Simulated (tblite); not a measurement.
Run report: C$_{2}$H$_{5}$Cl$_{3}$Si, geometry relaxation (part 1 of 4)

- system: C$_{2}$H$_{5}$Cl$_{3}$Si (ethyltrichlorosilane), SMILES CC[Si](Cl)(Cl)Cl
- method: GFN2-xTB geometry optimisation, gas phase (tblite 0.8.0)

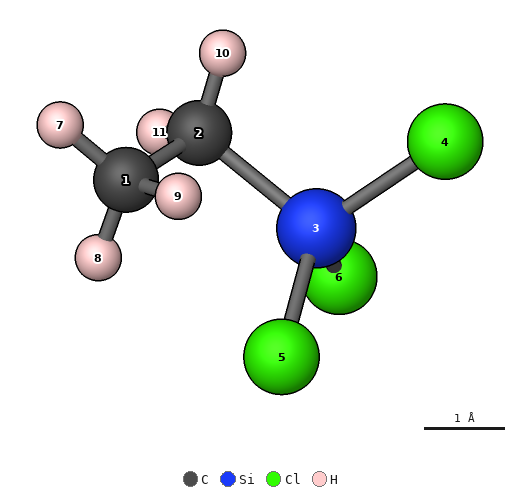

The input geometry (ball-and-stick view, seen at a tilt; atoms are numbered from 1 in the order of the input). Bond lengths as drawn: Cl–Si 2.07 to 2.11 Å, C–C 1.53 Å, C–H 1.09 to 1.12 Å and C–Si 1.91 Å.

**Input**
```
{"job": {"kind": "relax", "xc": "GFN2-xTB", "basis": "xTB"}, "charge": 0, "multiplicity": 1}
C     -1.136000    -0.285400     0.702600
C     -0.510100    -0.134100    -0.686300
Si     1.299400     0.310200    -0.278200
Cl     1.559800     2.301600    -0.907800
Cl     1.598700     0.168500     1.807300
Cl     2.490000    -1.027500    -1.326200
H     -2.244800    -0.357800     0.650100
H     -0.664200    -1.163800     1.186400
H     -0.799600     0.613800     1.277000
H     -1.009500     0.662900    -1.231200
H     -0.572800    -1.083000    -1.245600
```

The first line tells a small driver script what to run in tblite; the rest is the geometry in Å.

Run as:
```bash
OMP_NUM_THREADS=1 python <driver script> task.json out
```

**Log**
```
step      E/eV     max force
  0    -607.20272    1.340
  1    -607.30415    1.077
  2    -607.44263    0.865
  3    -607.47414    0.627
  4    -607.52895    0.630
  5    -607.54926    0.631
  6    -607.60593    0.469
  7    -607.62831    0.328
  8    -607.64064    0.247
  9    -607.64913    0.262
 10    -607.65872    0.295
 11    -607.66520    0.246
 12    -607.66979    0.171
 13    -607.67386    0.180
 14    -607.67832    0.249
 15    -607.68249    0.187
 16    -607.68504    0.107
 17    -607.68616    0.082
 18    -607.68701    0.095
 19    -607.68807    0.103
 20    -607.68910    0.122
 21    -607.68981    0.081
 22    -607.69012    0.038
 23    -607.69027    0.033
 24    -607.69042    0.048
 25    -607.69063    0.060
 26    -607.69088    0.055
 27    -607.69110    0.039
 28    -607.69127    0.038
 29    -607.69143    0.042
 30    -607.69165    0.051
 31    -607.69188    0.049
 32    -607.69206    0.032
 33    -607.69218    0.033
 34    -607.69230    0.033
 35    -607.69244    0.038
 36    -607.69258    0.035
 37    -607.69268    0.030
 38    -607.69277    0.028
 39    -607.69287    0.029
 40    -607.69299    0.037
 41    -607.69310    0.028
 42    -607.69317    0.024
 43    -607.69324    0.023
 44    -607.69334    0.034
 45    -607.69347    0.044
 46    -607.69361    0.036
 47    -607.69372    0.023
 48    -607.69380    0.027
 49    -607.69390    0.033
 50    -607.69398    0.025
 51    -607.69403    0.013
 52    -607.69404    0.007
 53    -607.68841    0.378
 54    -607.69516    0.198
 55    -607.69883    0.157
 56    -607.69948    0.083
 57    -607.69981    0.044
 58    -607.69998    0.036
 59    -607.70011    0.040
 60    -607.70018    0.023
 61    -607.70023    0.022
 62    -607.70028    0.019
 63    -607.70032    0.022
 64    -607.70036    0.020
 65    -607.70043    0.028
 66    -607.70053    0.046
 67    -607.70071    0.054
 68    -607.70096    0.057
 69    -607.70129    0.059
 70    -607.70167    0.059
 71    -607.70207    0.068
 72    -607.70243    0.061
 73    -607.70275    0.048
 74    -607.70309    0.053
 75    -607.70352    0.066
 76    -607.70413    0.094
 77    -607.70485    0.081
 78    -607.70561    0.079
 79    -607.70644    0.087
 80    -607.70765    0.136
 81    -607.70980    0.211
 82    -607.71280    0.277
 83    -607.70044    0.319
 84    -607.71592    0.153
 85    -607.71710    0.086
 86    -607.71883    0.100
 87    -607.71925    0.074
 88    -607.72011    0.046
 89    -607.72045    0.060
 90    -607.72126    0.089
 91    -607.72192    0.097
 92    -607.72272    0.085
 93    -607.72349    0.056
 94    -607.72403    0.049
 95    -607.72432    0.045
 96    -607.72455    0.049
 97    -607.72486    0.049
 98    -607.72539    0.054
 99    -607.72625    0.074
100    -607.72727    0.074
101    -607.72801    0.057
102    -607.72840    0.061
103    -607.72872    0.055
104    -607.72924    0.062
105    -607.73007    0.080
106    -607.73122    0.126
107    -607.73196    0.110
108    -607.73243    0.089
109    -607.73300    0.050
110    -607.73316    0.023
111    -607.73320    0.019
112    -607.73323    0.017
113    -607.73326    0.014
114    -607.73329    0.008
```

**Trajectory as extended XYZ (Å, eV, eV/Å), 71 of the 115 frames kept, from step=0 to step=114**
```
11
Properties=species:S:1:pos:R:3:forces:R:3 step=0 energy=-607.20272
C    -1.1360   -0.2854    0.7026   -0.2280   0.2520   0.3250
C    -0.5101   -0.1341   -0.6863    0.3240  -0.3880   0.3930
Si    1.2994    0.3102   -0.2782    0.7810   0.3720  -0.3720
Cl    1.5598    2.3016   -0.9078    0.0940  -0.9330   0.3780
Cl    1.5987    0.1685    1.8073    0.3880   0.1340  -1.1130
Cl    2.4900   -1.0275   -1.3262   -0.2200   0.5840   0.4900
H    -2.2448   -0.3578    0.6501    0.8820  -0.0470   0.2360
H    -0.6642   -1.1638    1.1864   -0.8080   0.4450  -0.1430
H    -0.7996    0.6138    1.2770   -1.0630  -0.7930  -0.1900
H    -1.0095    0.6629   -1.2312   -0.0050  -0.1330  -0.1230
H    -0.5728   -1.0830   -1.2456   -0.1440   0.5050   0.1180
11
Properties=species:S:1:pos:R:3:forces:R:3 step=2 energy=-607.44263
C    -1.1430   -0.2801    0.7090    0.1850  -0.2090  -0.5130
C    -0.4921   -0.1390   -0.6616    0.1730   0.3280  -0.0710
Si    1.3400    0.3307   -0.3006   -0.3250  -0.1460  -0.0170
Cl    1.5677    2.2453   -0.8847    0.2360   0.0540   0.0220
Cl    1.6257    0.1776    1.7355    0.4000   0.0960  -0.5130
Cl    2.4799   -0.9921   -1.2970    0.2850   0.0360   0.0040
H    -2.2043   -0.3616    0.6636   -0.7010  -0.1350  -0.0810
H    -0.7135   -1.1420    1.1829   -0.1320  -0.4330   0.3690
H    -0.8633    0.5782    1.2750   -0.2890   0.5610   0.5920
H    -1.0044    0.6474   -1.2337    0.1760  -0.1770   0.1280
H    -0.5820   -1.0590   -1.2403   -0.0100   0.0260   0.0800
11
Properties=species:S:1:pos:R:3:forces:R:3 step=3 energy=-607.47414
C    -1.1417   -0.2817    0.7034   -0.0050  -0.0760  -0.1500
C    -0.4874   -0.1364   -0.6600    0.1080   0.2250  -0.1160
Si    1.3403    0.3310   -0.3034   -0.3020  -0.1620  -0.0250
Cl    1.5719    2.2399   -0.8819    0.2410   0.1660  -0.0250
Cl    1.6343    0.1799    1.7204    0.3920   0.0790  -0.3730
Cl    2.4827   -0.9877   -1.2936    0.3220  -0.0230  -0.0510
H    -2.2090   -0.3639    0.6640   -0.5130  -0.1250  -0.1370
H    -0.7209   -1.1455    1.1875   -0.1150  -0.3510   0.2990
H    -0.8746    0.5813    1.2826   -0.2910   0.3520   0.4300
H    -1.0017    0.6437   -1.2325    0.1410  -0.0760   0.0860
H    -0.5831   -1.0554   -1.2384    0.0220  -0.0110   0.0610
11
Properties=species:S:1:pos:R:3:forces:R:3 step=5 energy=-607.54926
C    -1.1489   -0.2845    0.6997   -0.3650   0.0710   0.5100
C    -0.4731   -0.1268   -0.6567   -0.3280  -0.1880   0.1740
Si    1.3340    0.3260   -0.3173    0.0750  -0.0230  -0.1980
Cl    1.5976    2.2329   -0.8753    0.2020   0.2870  -0.1250
Cl    1.6823    0.1906    1.6601    0.3300   0.0080   0.1800
Cl    2.5085   -0.9755   -1.2869    0.3110  -0.1070  -0.1660
H    -2.2335   -0.3769    0.6557    0.0650  -0.0710  -0.2590
H    -0.7534   -1.1639    1.2104   -0.1310   0.1160  -0.0070
H    -0.9290    0.5930    1.3173   -0.2110  -0.2290  -0.0500
H    -0.9893    0.6355   -1.2287   -0.0250   0.2490  -0.0710
H    -0.5842   -1.0449   -1.2302    0.0790  -0.1130   0.0120
11
Properties=species:S:1:pos:R:3:forces:R:3 step=7 energy=-607.62831
C    -1.1905   -0.2882    0.7322   -0.1760   0.0220  -0.1150
C    -0.4904   -0.1277   -0.6300   -0.1280  -0.0370   0.1580
Si    1.3345    0.3187   -0.3570    0.2880   0.1440  -0.0610
Cl    1.6529    2.2511   -0.8802    0.0520  -0.0370  -0.1380
Cl    1.7813    0.2053    1.6003    0.1360  -0.0360   0.2910
Cl    2.5747   -0.9693   -1.2960    0.0300   0.0340  -0.1530
H    -2.2675   -0.4019    0.6178    0.0440  -0.0360  -0.1150
H    -0.8100   -1.1764    1.2421   -0.0610   0.2390  -0.0250
H    -1.0205    0.5912    1.3629   -0.0340  -0.2830  -0.1530
H    -0.9746    0.6470   -1.2276   -0.0850   0.0260   0.1570
H    -0.5790   -1.0445   -1.2166   -0.0650  -0.0360   0.1530
11
Properties=species:S:1:pos:R:3:forces:R:3 step=8 energy=-607.64064
C    -1.2035   -0.2890    0.7369   -0.0300  -0.0330  -0.2430
C    -0.4976   -0.1287   -0.6205    0.1130   0.0510   0.0230
Si    1.3413    0.3205   -0.3666    0.1610   0.0840   0.0800
Cl    1.6654    2.2548   -0.8849    0.0300  -0.0770  -0.1390
Cl    1.8047    0.2073    1.5964    0.0780  -0.0320   0.1740
Cl    2.5892   -0.9677   -1.3020   -0.0280   0.0700  -0.1370
H    -2.2734   -0.4078    0.6069   -0.1080  -0.0420  -0.0900
H    -0.8229   -1.1726    1.2476   -0.0310   0.1350   0.0160
H    -1.0393    0.5839    1.3681   -0.0110  -0.1190  -0.0730
H    -0.9738    0.6505   -1.2237   -0.0830  -0.0440   0.2050
H    -0.5794   -1.0459   -1.2103   -0.0910   0.0070   0.1830
11
Properties=species:S:1:pos:R:3:forces:R:3 step=10 energy=-607.65872
C    -1.2224   -0.2918    0.7304    0.0730  -0.0480  -0.0900
C    -0.4976   -0.1269   -0.6082    0.2720   0.0850  -0.0770
Si    1.3589    0.3267   -0.3717   -0.0440  -0.0570   0.2350
Cl    1.6839    2.2553   -0.9008    0.0180  -0.0800  -0.1210
Cl    1.8397    0.2079    1.6018    0.0030  -0.0150  -0.0330
Cl    2.6059   -0.9608   -1.3192   -0.0950   0.1150  -0.0870
H    -2.2881   -0.4184    0.5860   -0.1280  -0.0340  -0.0940
H    -0.8411   -1.1605    1.2558    0.0010  -0.0870   0.0330
H    -1.0649    0.5682    1.3702   -0.0350   0.1360   0.0080
H    -0.9783    0.6529   -1.2057   -0.0330  -0.0360   0.1300
H    -0.5852   -1.0474   -1.1906   -0.0320   0.0190   0.0950
11
Properties=species:S:1:pos:R:3:forces:R:3 step=11 energy=-607.66520
C    -1.2288   -0.2935    0.7251    0.0600  -0.0210   0.0590
C    -0.4912   -0.1245   -0.6046    0.1640   0.0380  -0.0270
Si    1.3665    0.3287   -0.3683   -0.0810  -0.0840   0.2160
Cl    1.6917    2.2528   -0.9103    0.0140  -0.0700  -0.1050
Cl    1.8541    0.2076    1.6039   -0.0120  -0.0110  -0.0580
Cl    2.6099   -0.9548   -1.3285   -0.1070   0.1160  -0.0670
H    -2.2964   -0.4235    0.5752   -0.0180  -0.0190  -0.1010
H    -0.8487   -1.1568    1.2597   -0.0020  -0.1330   0.0090
H    -1.0763    0.5637    1.3703   -0.0600   0.1670  -0.0070
H    -0.9813    0.6529   -1.1947    0.0120   0.0050   0.0580
H    -0.5887   -1.0472   -1.1797    0.0290   0.0110   0.0220
11
Properties=species:S:1:pos:R:3:forces:R:3 step=13 energy=-607.67386
C    -1.2340   -0.2958    0.7223   -0.0030   0.0220   0.1510
C    -0.4780   -0.1208   -0.5993   -0.1310  -0.0580   0.1060
Si    1.3727    0.3276   -0.3541   -0.0490  -0.0230   0.0340
Cl    1.7018    2.2443   -0.9273    0.0020  -0.0650  -0.0660
Cl    1.8712    0.2066    1.6037    0.0010  -0.0140   0.0480
Cl    2.6083   -0.9405   -1.3430   -0.0890   0.0730  -0.0540
H    -2.3042   -0.4305    0.5568    0.1630   0.0040  -0.0760
H    -0.8589   -1.1590    1.2644   -0.0190  -0.0770  -0.0200
H    -1.0946    0.5660    1.3693   -0.0750   0.0800  -0.0430
H    -0.9832    0.6533   -1.1788    0.0880   0.0480  -0.0210
H    -0.5904   -1.0460   -1.1660    0.1120   0.0090  -0.0580
11
Properties=species:S:1:pos:R:3:forces:R:3 step=15 energy=-607.68249
C    -1.2381   -0.2977    0.7296   -0.0350   0.0170   0.0240
C    -0.4730   -0.1202   -0.5865   -0.1530  -0.0520   0.0950
Si    1.3734    0.3243   -0.3366   -0.0040   0.0640  -0.1320
Cl    1.7122    2.2305   -0.9500   -0.0200  -0.0550  -0.0120
Cl    1.8886    0.2045    1.6071    0.0130  -0.0160   0.1340
Cl    2.5994   -0.9202   -1.3624   -0.0530   0.0000  -0.0460
H    -2.3016   -0.4376    0.5323    0.1100  -0.0030   0.0100
H    -0.8705   -1.1679    1.2686   -0.0250   0.0490   0.0210
H    -1.1189    0.5766    1.3662   -0.0500  -0.0490  -0.0090
H    -0.9776    0.6569   -1.1637    0.1100   0.0270  -0.0270
H    -0.5831   -1.0439   -1.1566    0.1070   0.0190  -0.0580
11
Properties=species:S:1:pos:R:3:forces:R:3 step=16 energy=-607.68504
C    -1.2406   -0.2983    0.7333   -0.0200   0.0020  -0.0300
C    -0.4746   -0.1211   -0.5798   -0.0330  -0.0130   0.0250
Si    1.3732    0.3244   -0.3337   -0.0010   0.0530  -0.0930
Cl    1.7158    2.2249   -0.9583   -0.0250  -0.0290  -0.0010
Cl    1.8957    0.2035    1.6110   -0.0010  -0.0110   0.0860
Cl    2.5957   -0.9132   -1.3704   -0.0430  -0.0240  -0.0420
H    -2.2987   -0.4403    0.5236    0.0080  -0.0170   0.0370
H    -0.8755   -1.1700    1.2707   -0.0160   0.0680   0.0500
H    -1.1292    0.5793    1.3654   -0.0340  -0.0580   0.0230
H    -0.9730    0.6590   -1.1592    0.0880   0.0090  -0.0160
H    -0.5780   -1.0429   -1.1546    0.0770   0.0220  -0.0380
11
Properties=species:S:1:pos:R:3:forces:R:3 step=18 energy=-607.68701
C    -1.2439   -0.2988    0.7345   -0.0030  -0.0110  -0.0290
C    -0.4757   -0.1218   -0.5746    0.0850   0.0220  -0.0370
Si    1.3735    0.3265   -0.3355    0.0100  -0.0090   0.0370
Cl    1.7178    2.2205   -0.9641   -0.0190   0.0230  -0.0070
Cl    1.9015    0.2025    1.6161   -0.0270  -0.0020  -0.0240
Cl    2.5919   -0.9099   -1.3780   -0.0400  -0.0310  -0.0340
H    -2.2980   -0.4436    0.5192   -0.0740  -0.0280   0.0320
H    -0.8803   -1.1678    1.2753    0.0030   0.0350   0.0580
H    -1.1388    0.5780    1.3667   -0.0190  -0.0170   0.0360
H    -0.9660    0.6609   -1.1568    0.0430   0.0050  -0.0140
H    -0.5712   -1.0412   -1.1547    0.0410   0.0130  -0.0190
11
Properties=species:S:1:pos:R:3:forces:R:3 step=20 energy=-607.68910
C    -1.2472   -0.2997    0.7331   -0.0110  -0.0060   0.0200
C    -0.4708   -0.1214   -0.5718    0.0490   0.0160  -0.0130
Si    1.3753    0.3284   -0.3340    0.0490  -0.0470   0.1010
Cl    1.7169    2.2171   -0.9708   -0.0060   0.0610  -0.0030
Cl    1.9033    0.2010    1.6210   -0.0290   0.0050  -0.0830
Cl    2.5823   -0.9091   -1.3892   -0.0300  -0.0300  -0.0150
H    -2.3017   -0.4491    0.5181   -0.0370  -0.0260   0.0030
H    -0.8842   -1.1621    1.2846    0.0160  -0.0060   0.0140
H    -1.1496    0.5748    1.3700   -0.0110   0.0210  -0.0050
H    -0.9540    0.6634   -1.1558   -0.0020   0.0110  -0.0180
H    -0.5595   -1.0380   -1.1572    0.0110   0.0010   0.0000
11
Properties=species:S:1:pos:R:3:forces:R:3 step=21 energy=-607.68981
C    -1.2482   -0.3002    0.7327   -0.0130   0.0000   0.0260
C    -0.4677   -0.1209   -0.5712    0.0020   0.0050   0.0120
Si    1.3769    0.3282   -0.3308    0.0480  -0.0280   0.0590
Cl    1.7158    2.2167   -0.9734   -0.0030   0.0490   0.0090
Cl    1.9023    0.2003    1.6216   -0.0130   0.0040  -0.0550
Cl    2.5769   -0.9095   -1.3939   -0.0210  -0.0300  -0.0070
H    -2.3035   -0.4516    0.5182    0.0010  -0.0220  -0.0080
H    -0.8848   -1.1600    1.2885    0.0160  -0.0100  -0.0080
H    -1.1534    0.5743    1.3709   -0.0110   0.0230  -0.0260
H    -0.9491    0.6645   -1.1560   -0.0080   0.0080  -0.0130
H    -0.5543   -1.0365   -1.1585    0.0020   0.0010   0.0100
11
Properties=species:S:1:pos:R:3:forces:R:3 step=23 energy=-607.69027
C    -1.2491   -0.3004    0.7333   -0.0010   0.0030   0.0030
C    -0.4662   -0.1203   -0.5703   -0.0120   0.0030   0.0160
Si    1.3793    0.3272   -0.3274    0.0080   0.0110  -0.0250
Cl    1.7150    2.2185   -0.9740   -0.0030   0.0100   0.0230
Cl    1.9013    0.2002    1.6201    0.0110   0.0000   0.0090
Cl    2.5732   -0.9112   -1.3965   -0.0150  -0.0270  -0.0030
H    -2.3043   -0.4539    0.5180    0.0180  -0.0180  -0.0080
H    -0.8843   -1.1595    1.2900    0.0100  -0.0010  -0.0130
H    -1.1556    0.5753    1.3702   -0.0150   0.0160  -0.0250
H    -0.9469    0.6652   -1.1566   -0.0010  -0.0030   0.0040
H    -0.5516   -1.0357   -1.1587    0.0000   0.0060   0.0190
11
Properties=species:S:1:pos:R:3:forces:R:3 step=24 energy=-607.69042
C    -1.2496   -0.3005    0.7338    0.0090   0.0030  -0.0100
C    -0.4662   -0.1199   -0.5694    0.0020   0.0060   0.0050
Si    1.3805    0.3270   -0.3272   -0.0140   0.0200  -0.0410
Cl    1.7150    2.2198   -0.9734   -0.0040  -0.0040   0.0260
Cl    1.9018    0.2002    1.6193    0.0160  -0.0010   0.0230
Cl    2.5723   -0.9126   -1.3973   -0.0150  -0.0230  -0.0010
H    -2.3043   -0.4552    0.5175    0.0120  -0.0170  -0.0060
H    -0.8840   -1.1596    1.2900    0.0090   0.0050  -0.0070
H    -1.1570    0.5761    1.3694   -0.0160   0.0130  -0.0160
H    -0.9465    0.6654   -1.1566    0.0010  -0.0070   0.0100
H    -0.5511   -1.0354   -1.1580   -0.0010   0.0060   0.0190
```

The GFN2-xTB geometry optimisation behind this (11 atoms in its input) took 0.34 s on one thread of Arm Neoverse V2. The host was shared, so the time is rough.
